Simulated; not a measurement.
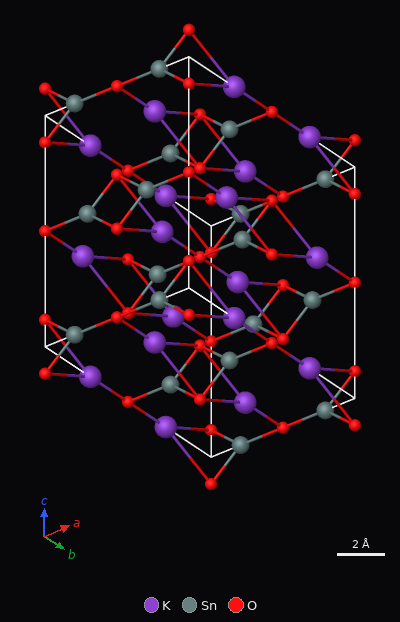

Figure 1. The structure (ball-and-stick view of the cell 4 times as large as that of the calculation, set on its symmetry axes, seen at an oblique angle; bonded neighbours outside the cell are drawn too). An atom can appear more than once, as a periodic image.

## Two runs on K₂Sn₂O₃

System: K₂Sn₂O₃ (Fmmm, 7 atoms in the cell).
Method of run 1: DFT, r2SCAN, plane waves, PAW, no spin polarisation.

The structure was made by a generator, so it may or may not be a known phase. Text and figures count atoms from 1; the logs count them from 0 in places.

**The input, run 1**
```yaml
crystal:
  lattice:
    - [0.0, 5.8083757877, 5.766269355]
    - [3.9180040754, 0.0, 5.766269355]
    - [3.9180040754, 5.8083757877, 0.0]
  atoms:
    - { symbol: K, position: [0.7274159007, 0.7274159007, 0.2725840993] }
    - { symbol: K, position: [0.2725840993, 0.2725840993, 0.7274159007] }
    - { symbol: Sn, position: [0.2053051685, 0.7946948315, 0.7946948315] }
    - { symbol: Sn, position: [0.7946948315, 0.2053051685, 0.2053051685] }
    - { symbol: O, position: [0.88357966, 0.11642034, 0.88357966] }
    - { symbol: O, position: [0.11642034, 0.88357966, 0.11642034] }
    - { symbol: O, position: [0.5, 0.5, 0.5] }
kpoints:
  mp_grid: { grid: [8, 8, 8] }
hamiltonian:
  xc: r2scan
scf:
  occupations: { method: gaussian, width: 0.1 }
output:
  forces: true
  eigenvalues: true
  stress: true
```

Command:
```bash
dft run input.yaml --threads 1 --pin off --max-ram 2560MiB --backend cpu --events-out ev --progress --plain --runs-dir out
```

Hardware: 1 thread of Arm Neoverse V2, 24 GiB of memory available, shared host.

**Output, shortened to warnings, some set-up lines, iterations and results (run 1)**
```
Basis set: ecut = 500 eV, 6659 PW (Γ), exchange–correlation on 240×216×216 points (64 copies of the dense FFT grid, shifted against one another)
Symmetry: 8 space group operations
k-points: 95 of 512
Initial density: superposition of atomic densities (neutral atoms: chi_scale 0, normalization atom), corrected by the library's trained network
[...]
SCF iter   1: F=—  HF=-16864.489305 eV  |F-HF|=—  |Δ(HF+E_count)|=         —  Δρ=6.94e-3  dr2=8.59e-2  dr2_τ=7.80e-2  ethr=1.77e-3  ⟨swp⟩=8.5  Hψ=17356  notcnv=0
SCF iter   2: F=—  HF=-16864.628242 eV  |F-HF|=—  |Δ(HF+E_count)|=   1.39e-1  Δρ=1.84e-3  dr2=8.67e-3  dr2_τ=1.23e-3  ethr=1.34e-4  ⟨swp⟩=2.0  Hψ=6884  notcnv=0  defer=146
SCF iter   3: F=—  HF=-16864.629728 eV  |F-HF|=—  |Δ(HF+E_count)|=   1.49e-3  Δρ=1.08e-3  dr2=3.86e-3  dr2_τ=2.36e-4  ethr=1.35e-5  ⟨swp⟩=2.0  Hψ=7097  notcnv=0  defer=146
SCF iter   4: F=—  HF=-16864.629285 eV  |F-HF|=—  |Δ(HF+E_count)|=   4.43e-4  Δρ=4.43e-4  dr2=6.78e-4  dr2_τ=2.19e-5  ethr=6.04e-6  ⟨swp⟩=2.0  Hψ=6419  notcnv=0  defer=146
SCF iter   5: F=—  HF=-16864.629288 eV  |F-HF|=—  |Δ(HF+E_count)|=   3.09e-6  Δρ=1.87e-4  dr2=1.40e-4  dr2_τ=7.75e-6  ethr=1.06e-6  ⟨swp⟩=2.0  Hψ=6419  notcnv=0  defer=146
SCF iter   6: F=—  HF=-16864.629256 eV  |F-HF|=—  |Δ(HF+E_count)|=   3.16e-5  Δρ=6.21e-5  dr2=1.18e-5  dr2_τ=4.81e-7  ethr=2.18e-7  ⟨swp⟩=2.0  Hψ=6425  notcnv=0  defer=146
SCF iter   7: F=—  HF=-16864.629203 eV  |F-HF|=—  |Δ(HF+E_count)|=   5.35e-5  Δρ=1.87e-5  dr2=1.37e-6  dr2_τ=7.67e-8  ethr=1.84e-8  ⟨swp⟩=2.0  Hψ=6454  notcnv=0  defer=146
SCF iter   8: F=—  HF=-16864.629203 eV  |F-HF|=—  |Δ(HF+E_count)|=   2.34e-7  Δρ=9.15e-6  dr2=4.01e-7  dr2_τ=1.54e-8  ethr=2.14e-9  ⟨swp⟩=2.0  Hψ=6449  notcnv=0  defer=146
SCF iter   9: F=—  HF=-16864.629203 eV  |F-HF|=—  |Δ(HF+E_count)|=   8.34e-8  Δρ=4.45e-6  dr2=1.11e-7  dr2_τ=1.19e-9  ethr=6.27e-10  ⟨swp⟩=2.0  Hψ=4617  notcnv=0  defer=146
SCF iter  10: F=-16864.629203 eV  HF=-16864.629203 eV  |F-HF|=2.28e-9  |Δ(HF+E_count)|=   4.54e-8  Δρ=2.24e-6  dr2=2.02e-8  dr2_τ=5.65e-10  ethr=1.56e-10  ⟨swp⟩=12.7  …
SCF 1 converged in 10 iterations: F = -16864.629203 eV  dr2 = 2.02e-8
SCF converged after 10 iterations
Free energy (F): -16864.629203 eV
Harris-Foulkes:  -16864.629203 eV  (|F-HF|=2.28e-9)
Internal energy: -16864.596409 eV  (E = F + TS)
E sigma→0 (E₀):  -16864.612806 eV
Entropy (-TS):   -0.032794 eV (-4.685 meV/atom)
Fermi energy:    2.560336 eV
--- Per-component energies (eV) ---
  E_band       = -790.069846
  E_kinetic    = 1400.270124
  E_local      = -7400.997573  (includes V_loc(G=0)·N_el)
  E_nonlocal   = 102.966615
  E_hartree    = 3416.671764
  E_xc         = -1232.490947
  E_vxc        = -894.445210  (∫ρ·V_xc dr)
  E_paw        = -10374.270002  (= ΣΔE_a)
  E_vpaw       = -889.159732  (= ΣTr[D̂ρ^β])
  E_aug_tail   = 0.002893  (compensation charges beyond the density's cutoff)
  E_vtau       = 57.953388  (kinetic-family band-sum trace: ∫τ·v_τ [+ j·A + Jᵃ·Aᵃ] dr)
  E_ewald      = -2777.731730
  E_core_change = 0.982447  (= ΣΔE_core)
  E_smearing   = -0.032794  (= −TS)
  E_closure    = -0.000000  (closes the sum)
  Σ components = -16864.629203   (vs F -16864.629203, Δ=0.00e0)
--- Forces (eV/Å), atoms counted from 1 ---
  atom   1  K      0.00000000     0.00000000    -0.00358511
  atom   2  K      0.00000000     0.00000000     0.00358511
  atom   3  Sn     0.29429648     0.00000000     0.00000000
  atom   4  Sn    -0.29429648     0.00000000     0.00000000
  atom   5  O      0.00000000     0.51598695     0.00000000
  atom   6  O      0.00000000    -0.51598695     0.00000000
  atom   7  O      0.00000000     0.00000000     0.00000000
  max |Σ_I F_I| component: 1.26e-29 eV/Å
--- Stress (GPa, compression-positive) ---
       -1.674406       0.000000       0.000000
        0.000000      -0.984648       0.000000
        0.000000       0.000000      -0.444860
  P = ⅓ Tr σ = -1.0346 GPa (-10.346 kbar)
```

Run 2 used a changed input.

**The two runs side by side**

```tsv
quantity	run 1	run 2
outcome	converged	converged
free energy per atom (eV)	−2409.2327	−2372.9870
energy per atom, smearing taken to zero (eV)	−2409.2304	−2372.9844
gap on the mesh (eV)	0.00	0.00
pressure (GPa)	−1.03	−1.08
largest force (eV/Å)	0.516	0.335
SCF iterations	10	10
irreducible k-points	95	95
plane waves at Γ	6659	5153
wall time (shared host)	2.3 min	54 s
```

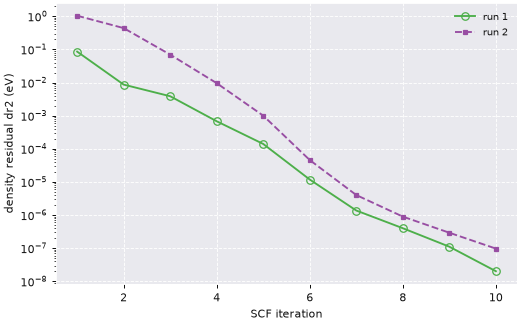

Figure 2. Convergence of the two runs: density residual dr2 against the SCF iteration. Run 1 takes 10 iterations in all, and run 2 takes 10.

Which change of the input explains these differences?

The change (lines with − go, lines with + come):
```diff
-  xc: r2scan
+  xc: pbesol
```

The total energies belong to different methods, so their difference says nothing on which is more stable or more accurate. The largest force goes from 0.516 to 0.335 eV/Å. The functional changes from r2SCAN to PBEsol. The number of SCF iterations is the same. The default cutoff goes from 500 to 420 eV with the change. The plane waves at Γ go from 6659 to 5153. On the same kind of shared host run 2 took about 0.4 times as long.

**Output, shortened to warnings, some set-up lines, iterations and results (run 2)**
```
Basis set: ecut = 420 eV, 5153 PW (Γ), exchange–correlation on 120×96×96 points (8 copies of the dense FFT grid, shifted against one another)
Symmetry: 8 space group operations
k-points: 95 of 512
Initial density: superposition of atomic densities (neutral atoms: chi_scale 0, normalization atom), corrected by the library's trained network
[...]
SCF iter   1: F=—  HF=-16611.065917 eV  |F-HF|=—  |Δ(HF+E_count)|=         —  Δρ=1.77e-2  dr2=1.04e0  ethr=1.77e-3  ⟨swp⟩=8.8  Hψ=17717  notcnv=0
SCF iter   2: F=—  HF=-16610.977742 eV  |F-HF|=—  |Δ(HF+E_count)|=   8.82e-2  Δρ=1.46e-2  dr2=4.40e-1  ethr=1.62e-3  ⟨swp⟩=2.9  Hψ=7549  notcnv=0  defer=149
SCF iter   3: F=—  HF=-16610.912677 eV  |F-HF|=—  |Δ(HF+E_count)|=   6.51e-2  Δρ=4.10e-3  dr2=6.96e-2  ethr=6.88e-4  ⟨swp⟩=2.0  Hψ=5128  notcnv=0  defer=149
SCF iter   4: F=—  HF=-16610.908599 eV  |F-HF|=—  |Δ(HF+E_count)|=   4.08e-3  Δρ=1.83e-3  dr2=9.57e-3  ethr=1.09e-4  ⟨swp⟩=1.9  Hψ=4574  notcnv=0  defer=136
SCF iter   5: F=—  HF=-16610.908723 eV  |F-HF|=—  |Δ(HF+E_count)|=   1.24e-4  Δρ=5.27e-4  dr2=1.00e-3  ethr=1.49e-5  ⟨swp⟩=2.0  Hψ=6848  notcnv=0  defer=136
SCF iter   6: F=—  HF=-16610.908748 eV  |F-HF|=—  |Δ(HF+E_count)|=   2.49e-5  Δρ=1.30e-4  dr2=4.57e-5  ethr=1.57e-6  ⟨swp⟩=2.0  Hψ=6435  notcnv=0  defer=136
SCF iter   7: F=—  HF=-16610.908661 eV  |F-HF|=—  |Δ(HF+E_count)|=   8.69e-5  Δρ=3.53e-5  dr2=4.02e-6  ethr=7.15e-8  ⟨swp⟩=3.0  Hψ=6830  notcnv=0  defer=136
SCF iter   8: F=—  HF=-16610.908664 eV  |F-HF|=—  |Δ(HF+E_count)|=   3.00e-6  Δρ=1.43e-5  dr2=8.98e-7  ethr=6.27e-9  ⟨swp⟩=3.0  Hψ=6961  notcnv=0  defer=136
SCF iter   9: F=—  HF=-16610.908664 eV  |F-HF|=—  |Δ(HF+E_count)|=   2.13e-8  Δρ=7.58e-6  dr2=2.93e-7  ethr=1.40e-9  ⟨swp⟩=2.0  Hψ=6336  notcnv=0  defer=136
SCF iter  10: F=-16610.908664 eV  HF=-16610.908664 eV  |F-HF|=1.68e-8  |Δ(HF+E_count)|=   4.53e-8  Δρ=4.31e-6  dr2=9.73e-8  ethr=1.56e-10  ⟨swp⟩=12.6  Hψ=16657  notcnv=0
SCF 1 converged in 10 iterations: F = -16610.908664 eV  dr2 = 9.73e-8
SCF converged after 10 iterations
Free energy (F): -16610.908664 eV
Harris-Foulkes:  -16610.908664 eV  (|F-HF|=1.68e-8)
Internal energy: -16610.872976 eV  (E = F + TS)
E sigma→0 (E₀):  -16610.890820 eV
Entropy (-TS):   -0.035688 eV (-5.098 meV/atom)
Fermi energy:    2.564647 eV
--- Per-component energies (eV) ---
  E_band       = -746.910100
  E_kinetic    = 1396.569497
  E_local      = -7400.738568  (includes V_loc(G=0)·N_el)
  E_nonlocal   = 111.976604
  E_hartree    = 3407.930078
  E_xc         = -1239.453589
  E_vxc        = -795.447932  (∫ρ·V_xc dr)
  E_paw        = -10110.323564  (= ΣΔE_a)
  E_vpaw       = -875.149741  (= ΣTr[D̂ρ^β])
  E_aug_tail   = 0.006982  (compensation charges beyond the density's cutoff)
  E_ewald      = -2777.731730
  E_core_change = 0.891314  (= ΣΔE_core)
  E_smearing   = -0.035688  (= −TS)
  E_closure    = -0.000000  (closes the sum)
  Σ components = -16610.908664   (vs F -16610.908664, Δ=0.00e0)
--- Forces (eV/Å), atoms counted from 1 ---
  atom   1  K      0.00000000     0.00000000    -0.04661004
  atom   2  K      0.00000000     0.00000000     0.04661004
  atom   3  Sn     0.24665183     0.00000000     0.00000000
  atom   4  Sn    -0.24665183     0.00000000     0.00000000
  atom   5  O      0.00000000     0.33496837     0.00000000
  atom   6  O      0.00000000    -0.33496837     0.00000000
  atom   7  O      0.00000000     0.00000000     0.00000000
  max |Σ_I F_I| component: 1.11e-16 eV/Å
--- Stress (GPa, compression-positive) ---
       -1.853854       0.000000       0.000000
        0.000000      -0.538061       0.000000
        0.000000       0.000000      -0.857682
  P = ⅓ Tr σ = -1.0832 GPa (-10.832 kbar)
```
